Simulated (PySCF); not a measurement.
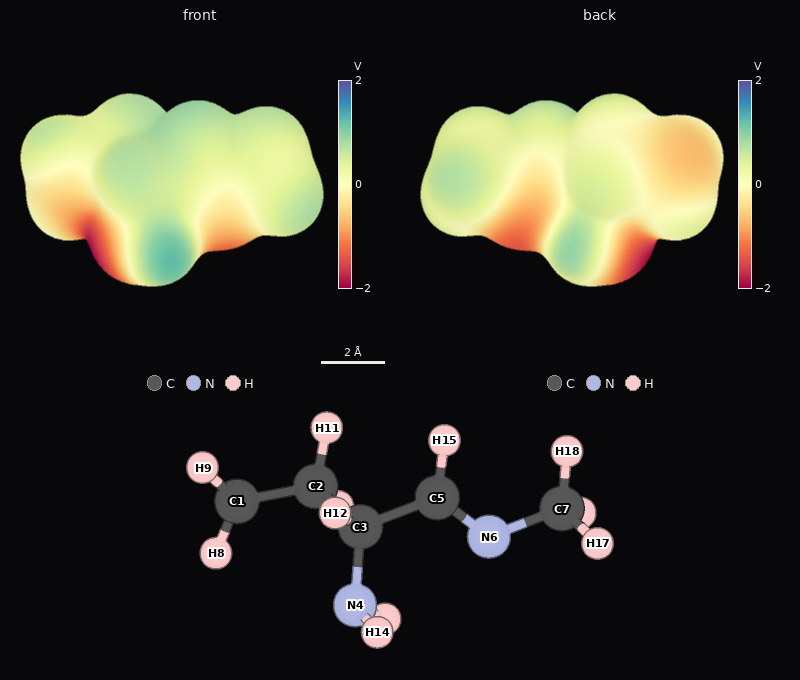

*C₅H₁₁N₂ (doublet). The electrostatic potential painted on the density surface at 0.002 e/bohr³, seen from the front and from behind; the colour scale runs from red (negative) to blue (positive). The bare structure is drawn below in the same view.*

Geometry: GFN2-xTB.

Method: PySCF, UKS B3LYP, pcH-1 on C H N, non-relativistic, mean-field spin-orbit, GIAO.

```xyz
18

C    -2.7103    0.9589    0.6937
C    -1.2516    0.8743    0.7269
C    -0.7236   -0.4262    0.0068
N    -1.0367   -0.3464   -1.4012
C     0.7403   -0.5411    0.3072
N     1.5936   -0.3187   -0.5873
C     2.9907   -0.3842   -0.3033
H    -3.2048    1.2515   -0.2112
H    -3.2967    0.5026    1.4685
H    -0.7983    1.7162    0.1984
H    -0.8837    0.8487    1.7549
H    -1.2524   -1.2840    0.4388
H    -0.4410    0.3573   -1.8271
H    -0.8257   -1.2276   -1.8566
H     1.0044   -0.7912    1.3470
H     3.4333    0.5810   -0.5539
H     3.4385   -1.1341   -0.9569
H     3.2153   -0.6309    0.7437
```

Question: Which sites attract a positive test charge, and which a negative one?

Answer: A positive charge is drawn to the negative regions and a negative charge to the positive ones. The most negative region (about −1.9 V) lies over N4, the most positive (about +1.2 V) over H14. N4 is a likely acceptor of a hydrogen bond.

Cost: the PySCF run behind this (18 atoms in its input) took 68 s of wall time on one thread of Arm Neoverse V2, with a peak memory of 1.1 GiB. The host was shared with other jobs.
